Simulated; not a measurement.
# Work function of Br/Co(0001)

A slab of Br/Co(0001) between vacuum on both sides (PBE, 6 × 6 k-points in the plane). The curve is the electrostatic potential energy of an electron, averaged over planes parallel to the surface; zero is the Fermi level.

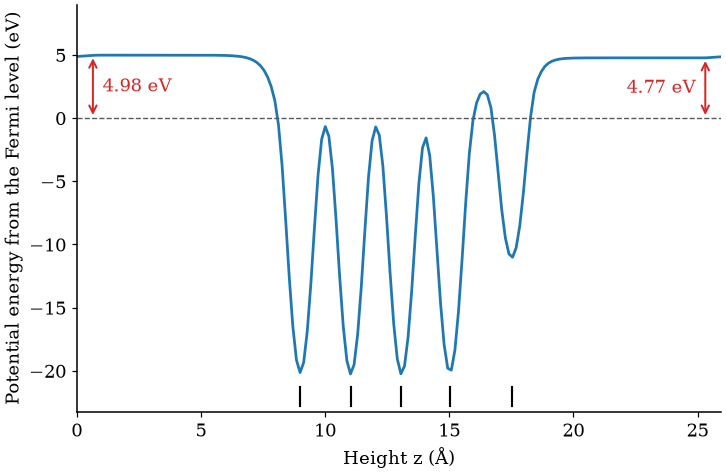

Away from the slab the potential is flat, and its height above the Fermi level is the work function: 4.77 eV on the upper face and 4.98 eV on the lower one. The difference of 0.21 eV is the step that the slab's dipole makes between its two sides. The ticks at the foot mark the five atomic layers, the adsorbate among them, 8.5 Å from the first to the last. There is one Br atom to 10.9 Å² of surface. Br sits on the upper face alone, in fcc hollows; whether it would rather sit elsewhere isn't told here. The lower face is bare. Near the atoms the curve depends on how their cores are smoothed; only its flat parts count here. With so few layers the work function can still change by about a tenth of an eV as the slab grows.

Values given without a source come from calculations.

Run time: 26 min on 4 threads of Intel Xeon Platinum 8375C at 2.90GHz (Ice Lake), shared host (relaxation of atoms and DOS, PBE, spin-polarised, Co8Br, 18 atoms, k-mesh 6×6×1, cutoff 420 eV).
